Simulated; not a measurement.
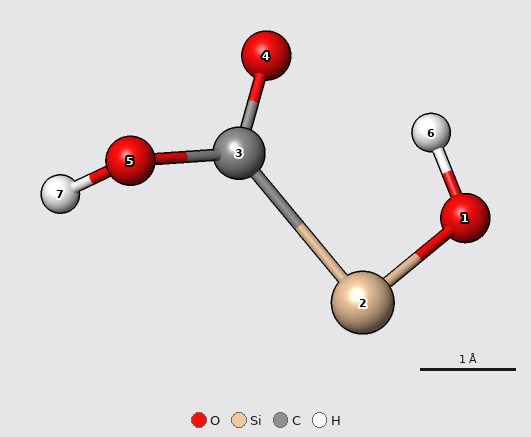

*The structure (ball-and-stick view, seen at a tilt; atoms are numbered from 1 in the order of the input).*

Bond lengths as drawn: C–O 1.21 to 1.38 Å, C–Si 2.04 Å, H–O 0.97 to 0.99 Å and O–Si 1.68 Å.

## Phonon calculation, with input and output: CH₂O₃Si

CH₂O₃Si, computed with RKS B3LYP-D4/cc-pVDZ.

It belongs to a series of runs on one base structure; here: vibrations at the highest image of the band. Figures and captions count atoms from 1; the log counts them from 0 in places.

Input
```yaml
crystal:
  periodic: [false, false, false]
  atoms:
    - { symbol: O, position_ang: [-1.117129, -1.565225, 0.943121] }
    - { symbol: Si, position_ang: [0.124512, -1.611561, -0.18404] }
    - { symbol: C, position_ang: [0.157324, 0.42899, -0.28393] }
    - { symbol: O, position_ang: [-0.609573, 1.067516, 0.402739] }
    - { symbol: O, position_ang: [0.971764, 1.060786, -1.207621] }
    - { symbol: H, position_ang: [-1.365007, -0.632989, 1.142738] }
    - { symbol: H, position_ang: [1.838119, 1.252483, -0.812995] }
basis:
  gaussian: { orbitals: cc-pVDZ }
hamiltonian:
  xc: b3lyp
  dispersion: d4
phonons: {}
```

Hardware: 1 thread of Intel Xeon @ 2.70GHz, 189 GiB of memory available, shared host.

Command:
```bash
dft run input.yaml --threads 1 --pin off --max-ram 2048MiB --backend cpu --events-out ev --progress --plain --runs-dir out
```

Log
```
Engine: dft, x86_64-unknown-linux-gnu
Functional definition: B3LYP
  parameter a0 = 0.2
  parameter ax = 0.72
  parameter ac = 0.81
  exchange = (1 - a0 - ax)*slater_x + ax*b88_x + a0*exact_x
  correlation = (1 - ac)*vwn_rpa_c + ac*lyp_c
884 factors; integrals over basis functions are off by at most 3.5e-4 eV
mean field evaluation 1: about -15079.4689 eV, gradient 7.1e1 eV
mean field evaluation 2: about -15038.3592 eV, gradient 1.5e2 eV
mean field evaluation 4: about -15088.2736 eV, gradient 1.1e1 eV
mean field evaluation 8: about -15088.4722 eV, gradient 3.5e-1 eV
mean field evaluation 16: about -15088.5052 eV, gradient 8.6e-5 eV
mean field -15088.50520791 eV, -554.4923390344 hartree, gradient 1.0e-5 eV, S^2 0.000000; 0 other end points of the search recorded, 0 dependent functions left out
the calculation of the forces begins
reference -15088.50540641 eV, -554.4923463294 hartree; 23, 23 occupied and 61, 61 virtual orbitals, 884 factors
these checks for a lower state are left out or cut short: stability, starts, cluster_reference, orbital_swaps, neighbouring_geometries, increment
884 factors; integrals over basis functions are off by at most 3.5e-4 eV
mean field -15088.50513744 eV, -554.4923364449 hartree, gradient 1.5e-6 eV, S^2 0.000000; 0 other end points of the search recorded, 0 dependent functions left out
[... from here on the field's lines of each further geometry are left out, up to the last ...]
the calculation of the forces begins
reference -15088.50537279 eV, -554.4923450938 hartree; 23, 23 occupied and 61, 61 virtual orbitals, 884 factors
these checks for a lower state are left out or cut short: stability, starts, cluster_reference, orbital_swaps, neighbouring_geometries, increment
884 factors; integrals over basis functions are off by at most 3.5e-4 eV
mean field -15088.50517991 eV, -554.4923380055 hartree, gradient 2.0e-6 eV, S^2 0.000000; 0 other end points of the search recorded, 0 dependent functions left out
the calculation of the forces begins
reference -15088.50537836 eV, -554.4923452985 hartree; 23, 23 occupied and 61, 61 virtual orbitals, 884 factors
WARN: phonons: modes at or below zero, which the zero-point energy, F, S and C_V leave out: 1, the lowest at -652.77 cm⁻¹. A minimum has none, and a first-order saddle one
Total energy: -15088.74807865 eV, -554.5012643697 hartree
Atom 0 at    -1.117129    -1.565225     0.943121 Å, force     0.005567     0.008127     0.010882 eV/Å
Atom 1 at     0.124512    -1.611561    -0.184040 Å, force     0.001462    -0.004580    -0.010214 eV/Å
Atom 2 at     0.157324     0.428990    -0.283930 Å, force     0.011463     0.002685     0.004338 eV/Å
Atom 3 at    -0.609573     1.067516     0.402739 Å, force    -0.003078     0.001644     0.002565 eV/Å
Atom 4 at     0.971764     1.060786    -1.207621 Å, force    -0.008145    -0.004984     0.000662 eV/Å
Atom 5 at    -1.365007    -0.632989     1.142738 Å, force    -0.007468    -0.002275    -0.009499 eV/Å
Atom 6 at     1.838119     1.252483    -0.812995 Å, force     0.000199    -0.000618     0.001266 eV/Å
Dipole moment:     0.432287     0.043600     0.006697 e Å
Vibrations: -652.77 96.00 206.29 320.59 406.06 423.85 705.96 787.18 866.41 991.34 1042.18 1142.29 1751.92 3522.26 3761.16 cm⁻¹, zero-point energy 0.993330 eV
```

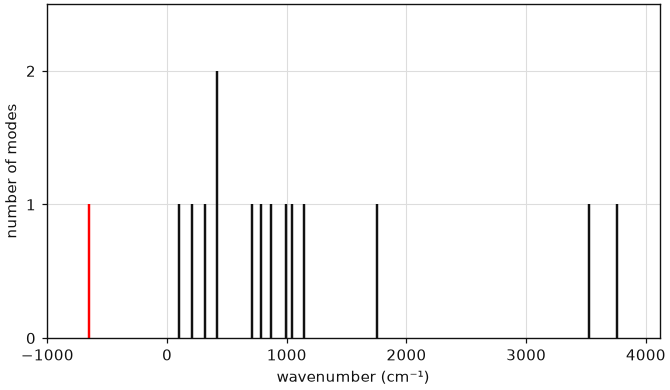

*Harmonic vibrational wavenumbers from the force constants; neighbouring modes closer than 20 cm⁻¹ are counted in one stick, and imaginary ones are drawn at negative wavenumbers.*

15 modes from 653i to 3761 cm⁻¹, 1 imaginary beyond 8i (653i cm⁻¹): a first-order saddle point, if the geometry is stationary.

Key numbers

| quantity | value |
| --- | --- |
| outcome | converged |
| total energy | −15088.7481 eV |
| mean-field energy | −15088.5054 eV |
| largest force (length of the vector) | 0.015 eV/Å |
| wall time | 2.1 min |
| peak memory | 0.17 GiB |
